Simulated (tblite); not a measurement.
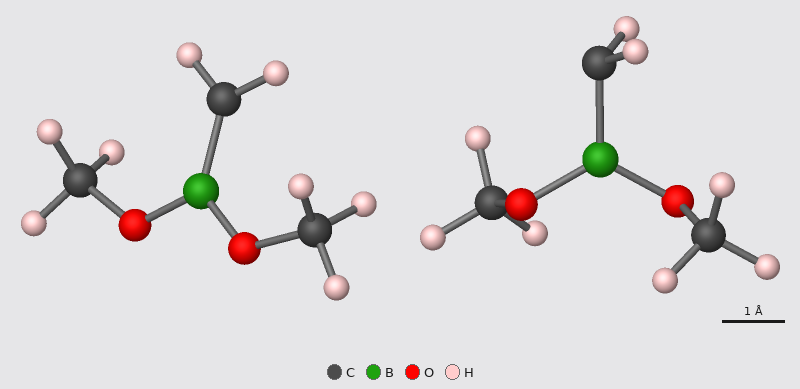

Two geometries of C₃H₈BO₂ (multiplicity 2), drawn at one scale. One is the start of a relaxation, the other its converged end. A ball-and-stick model, seen at a tilt.

Method: tblite, GFN2-xTB geometry optimisation, gas phase. 

Q: Which one is relaxed?

A: The left one is the relaxed one. An H atom moves most after the best rigid fit: 1.40 Å. Largest moves by element: H 1.40 Å, O 1.31 Å, C 0.85 Å, B 0.52 Å. Among the contacts that change: B–O 1.478 → 1.368 Å, B–O 1.455 → 1.369 Å, B–C 1.598 → 1.538 Å, C–H 1.111 → 1.076 Å. Bond angles that change, for instance: B–O–C 108.3° → 123.8°, B–O–C 108.9° → 123.8°, B–C–H 109.4° → 123.1°. Groups turn about C–O by about 120°, B–O by about 90°, B–O by about 90°. Over 165 geometry steps the energy falls by 180.5 kJ/mol.

Cost: the GFN2-xTB geometry optimisation behind this (14 atoms in its input) took 0.59 s of wall time on one thread of Arm Neoverse V2, with a peak memory of 0.18 GiB. The host was shared with other jobs, which can slow a run.
